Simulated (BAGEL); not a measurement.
**SF4 (sulfur tetrafluoride): RI-MP2/ANO-RCC-VDZP (DKH2, density fitting with svp-jkfit, Cartesian functions)**

Aim: the energy difference between two shapes of SF4 (sulfur tetrafluoride) at RI-MP2/ANO-RCC-VDZP (DKH2, density fitting with svp-jkfit, Cartesian functions), from 2 runs. 

The results are computed with BAGEL 1.2.2.

6 further runs of the same task are left out: 1 that didn't finish, 5 set aside as unsound or not needed.

### 1 The structure to begin with

The species is SF4 (5 atoms), meant as a singlet with charge 0. SMILES: `FS(F)(F)F`. Geometry: relaxed at PBE0-D4/def2-TZVP.

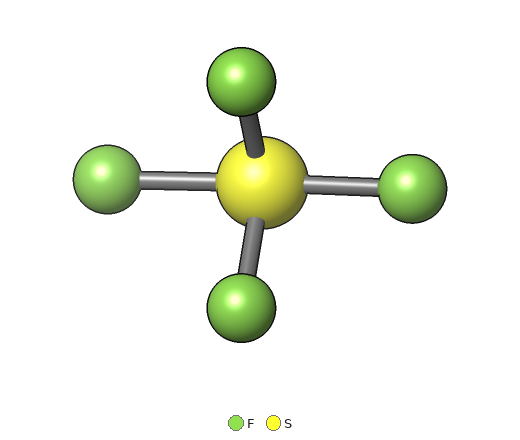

Viewed from a chosen angle; fluorine green, sulfur yellow.

### 2 Energy and forces at RI-MP2/ANO-RCC-VDZP (DKH2, density fitting with svp-jkfit, Cartesian functions)

Input file job.json:

```json
{ "bagel": [

{
  "title": "molecule",
  "basis": "ano-rcc-vdzp.json",
  "df_basis": "svp-jkfit",
  "angstrom": true,
  "cartesian": true,
  "dkh": true,
  "geometry": [
    { "atom": "F", "xyz": [      -0.561200,      -0.228000,       1.172800 ] },
    { "atom": "S", "xyz": [       0.064000,      -0.357400,      -0.243000 ] },
    { "atom": "F", "xyz": [       1.536700,      -0.462000,       0.491400 ] },
    { "atom": "F", "xyz": [      -1.440100,      -0.077300,      -0.858200 ] },
    { "atom": "F", "xyz": [       0.400600,       1.124600,      -0.563100 ] }
  ]
},

{
  "title": "force",
  "method": [
    { "title": "mp2", "ncore": 9 }
  ]
}

]}
```

The basis set ANO-RCC-VDZP is read from a file made from the Basis Set Exchange's data (not shown).

Run with:

```
$ BAGEL_NUM_THREADS=1 BAGEL job.json > job.out
```

The log of the run:

```text
* using 1 threads per process

  ===============================================================
  ===============================================================

  Cartesian basis functions are used
  *** Geometry ***

  { "atom" : "F", "xyz" : [     -1.060514,     -0.430858,      2.216271 ] },
  { "atom" : "S", "xyz" : [      0.120942,     -0.675388,     -0.459203 ] },
  { "atom" : "F", "xyz" : [      2.903942,     -0.873053,      0.928611 ] },
  { "atom" : "F", "xyz" : [     -2.721395,     -0.146076,     -1.621763 ] },
  { "atom" : "F", "xyz" : [      0.757024,      2.125186,     -1.064105 ] },

  Number of auxiliary basis functions:      527

  Since a DF basis is specified, we compute 2- and 3-index integrals:
    o Being stored without compression. Storage requirement is 0.026 GB

  Number of basis functions:       79
  Number of electrons      :       52

    * METHOD: MOLECULE                             0.35

  The gradients will be computed analytically.

  *** RHF ***

  === Nuclear Repulsion ===
   298.7190389404

      * DIIS with orbital gradients will be used.

  === RHF iteration (ano-rcc-vdzp.json) ===
      0       -758.35992468          0.18331528           0.07
      1       -745.57728731          0.21970729           0.07
      2       -795.26684997          0.05465320           0.07
      3       -796.55257176          0.01802509           0.06
      4       -796.74196142          0.00621042           0.06
      5       -796.75744213          0.00152919           0.07
      6       -796.75913804          0.00067434           0.07
      7       -796.75948428          0.00010167           0.06
      8       -796.75949861          0.00004001           0.06
      9       -796.75950225          0.00000878           0.06
     10       -796.75950233          0.00000211           0.06
     11       -796.75950233          0.00000080           0.06
     12       -796.75950233          0.00000022           0.06
     13       -796.75950233          0.00000008           0.06
     14       -796.75950233          0.00000003           0.06
     15       -796.75950233          0.00000001           0.06
     16       -796.75950233          0.00000000           0.06
    * SCF iteration converged.

    * Permanent dipole moment:
           (   -0.057364,     0.319679,     0.217237) a.u.

  === DF-MP2 calculation ===

    * freezing 9 orbitals

      MP2 correlation energy:   -0.9389069974

    * Permanent dipole moment: MP2 unrelaxed
           (   -0.053848,     0.300049,     0.203893) a.u.

  === Z-vector iteration ===

      0     0.00128556533945           0.02
      1     0.00027133097486           0.02
      2     0.00007401806339           0.02
      3     0.00003032940437           0.02
      4     0.00000682168710           0.02
      5     0.00000172844251           0.02
      6     0.00000035201801           0.02
      7     0.00000008172090           0.02
      8     0.00000001801112           0.02
      9     0.00000000415894           0.02

    * Permanent dipole moment: MP2 relaxed
           (   -0.050601,     0.281941,     0.191592) a.u.

  * Nuclear energy gradient

    o Atom   0
        x          0.0129745181
        y         -0.0019698945
        z         -0.0291918084
    o Atom   1
        x         -0.0056914182
        y          0.0318793591
        z          0.0216896443
    o Atom   2
        x         -0.0207972470
        y          0.0028982723
        z         -0.0092710482
    o Atom   3
        x          0.0207164803
        y         -0.0024590376
        z          0.0095542994
    o Atom   4
        x         -0.0072023331
        y         -0.0303486992
        z          0.0072189129

    * METHOD: FORCE                                8.96

  ===============================================================
```

Wall time 9.6 s (1 thread of Arm Neoverse V2, shared host); peak memory 0.22 GiB.

### 3 The distorted shape, same level

Input file input.json:

```json
{ "bagel" : [

{
  "title" : "molecule",
  "basis" : "ano-rcc-vdzp.json",
  "df_basis" : "svp-jkfit",
  "angstrom" : "true",
  "cartesian" : "true",
  "dkh" : "true",
  "geometry" : [
    { "atom" : "F", "xyz" : [      -0.605234,      -0.224135,       1.127840 ] },
    { "atom" : "S", "xyz" : [       0.042107,      -0.364171,      -0.218432 ] },
    { "atom" : "F", "xyz" : [       1.559040,      -0.432704,       0.428537 ] },
    { "atom" : "F", "xyz" : [      -1.411014,      -0.058407,      -0.880279 ] },
    { "atom" : "F", "xyz" : [       0.401136,       1.138253,      -0.553144 ] }
  ]
},

{
  "title" : "force",
  "method" : [
    {
      "title" : "mp2",
      "ncore" : 9
    }
  ]
}

]}
```

The basis set ANO-RCC-VDZP is read from a file made from the Basis Set Exchange's data (not shown).

Run with:

```
$ BAGEL_NUM_THREADS=1 BAGEL input.json > input.out
```

The log of the run:

```text
* using 1 threads per process

  ===============================================================
  ===============================================================

  Cartesian basis functions are used
  *** Geometry ***

  { "atom" : "F", "xyz" : [     -1.143727,     -0.423554,      2.131309 ] },
  { "atom" : "S", "xyz" : [      0.079571,     -0.688183,     -0.412777 ] },
  { "atom" : "F", "xyz" : [      2.946159,     -0.817692,      0.809818 ] },
  { "atom" : "F", "xyz" : [     -2.666430,     -0.110373,     -1.663486 ] },
  { "atom" : "F", "xyz" : [      0.758037,      2.150986,     -1.045291 ] },

  Number of auxiliary basis functions:      527

  Since a DF basis is specified, we compute 2- and 3-index integrals:
    o Being stored without compression. Storage requirement is 0.026 GB

  Number of basis functions:       79
  Number of electrons      :       52

    * METHOD: MOLECULE                             0.36

  The gradients will be computed analytically.

  *** RHF ***

  === Nuclear Repulsion ===
   300.7772446061

      * DIIS with orbital gradients will be used.

  === RHF iteration (ano-rcc-vdzp.json) ===
      0       -755.39855366          0.18629587           0.07
      1       -741.44256726          0.22102837           0.07
      2       -795.03854431          0.05687051           0.07
      3       -796.49415869          0.02035950           0.06
      4       -796.72354960          0.00803662           0.07
      5       -796.75115922          0.00171760           0.07
      6       -796.75470400          0.00056394           0.07
      7       -796.75518833          0.00021287           0.07
      8       -796.75525012          0.00010219           0.06
      9       -796.75526120          0.00003955           0.07
     10       -796.75526264          0.00000994           0.06
     11       -796.75526268          0.00000338           0.06
     12       -796.75526270          0.00000089           0.06
     13       -796.75526270          0.00000034           0.06
     14       -796.75526270          0.00000014           0.06
     15       -796.75526270          0.00000007           0.07
     16       -796.75526270          0.00000002           0.07
     17       -796.75526270          0.00000001           0.07
    * SCF iteration converged.

    * Permanent dipole moment:
           (    0.092095,     0.396725,     0.028699) a.u.

  === DF-MP2 calculation ===

    * freezing 9 orbitals

      MP2 correlation energy:   -0.9361312590

    * Permanent dipole moment: MP2 unrelaxed
           (    0.093322,     0.376779,     0.019315) a.u.

  === Z-vector iteration ===

      0     0.00126849309765           0.02
      1     0.00026508977166           0.02
      2     0.00007373244442           0.01
      3     0.00003038657231           0.01
      4     0.00000659276342           0.02
      5     0.00000174607076           0.02
      6     0.00000045659229           0.02
      7     0.00000019744957           0.02
      8     0.00000005243775           0.02
      9     0.00000001448222           0.02
     10     0.00000000581808           0.02

    * Permanent dipole moment: MP2 relaxed
           (    0.092317,     0.360306,     0.008553) a.u.

  * Nuclear energy gradient

    o Atom   0
        x          0.0192441667
        y         -0.0063876016
        z         -0.0723654273
    o Atom   1
        x         -0.0346462839
        y          0.0231574209
        z          0.0699894948
    o Atom   2
        x         -0.0169658677
        y          0.0056050912
        z         -0.0199162674
    o Atom   3
        x          0.0344950441
        y         -0.0036448094
        z          0.0175614737
    o Atom   4
        x         -0.0021270592
        y         -0.0187301011
        z          0.0047307262

    * METHOD: FORCE                                9.19

  ===============================================================
```

Run time: 9.9 s. Hardware: 1 thread of Arm Neoverse V2, shared host; peak memory 0.22 GiB.

### 4 Outcome

At RI-MP2/ANO-RCC-VDZP (DKH2, density fitting with svp-jkfit, Cartesian functions), 9 core orbitals frozen:

| quantity | value |
| --- | --- |
| first shape: total energy | -797.69841 Eh |
| first shape: dipole moment (of the density that the program reports) | 0.88 D |
| first shape: correlation energy (9 core orbitals frozen) | -938.9 mEh |
| first shape: largest force on an atom | 2.004 eV/Å |
| distorted shape: total energy | -797.69139 Eh |
| distorted shape: dipole moment (of the density that the program reports) | 0.95 D |
| distorted shape: correlation energy (9 core orbitals frozen) | -936.1 mEh |
| distorted shape: largest force on an atom | 4.189 eV/Å |
| energy change with the atoms displaced | 0.191 eV |

In words: With the atoms displaced the energy rises by 0.19 eV (18.4 kJ/mol). The first shape isn't relaxed at this level, so the change isn't measured from a minimum. The largest force (first shape) is 2.00 eV/Å: the shape isn't a stationary point for this species at this level.
